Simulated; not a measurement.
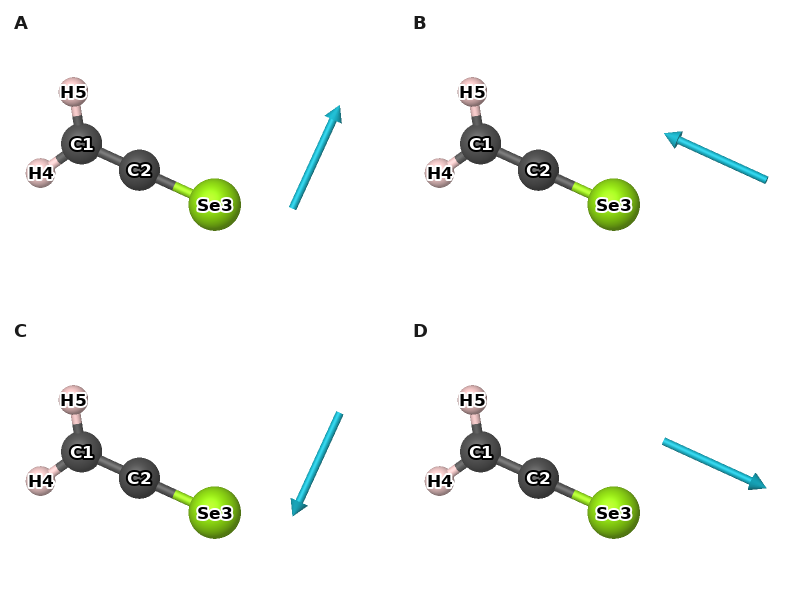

The same molecule four times, each with an arrow. The geometry was computed by an optimisation with PBE0-D4/def2-TZVP. No frequency run is at hand to confirm it as a minimum. Method: RKS PBE0-D4/def2-TZVP.

> Which arrow points along the dipole moment, from the negative to the positive end?

B. The dipole moment is 1.10 D; it points from the side of Se3 to the side of H4, H5 (the outermost atoms at the two ends).

Timing: the PBE0-D4/def2-TZVP run behind this (5 atoms in its input) took 8 s of wall time on 2 threads of Arm Neoverse V2. The host was shared, so the time is rough. The program was a development build.
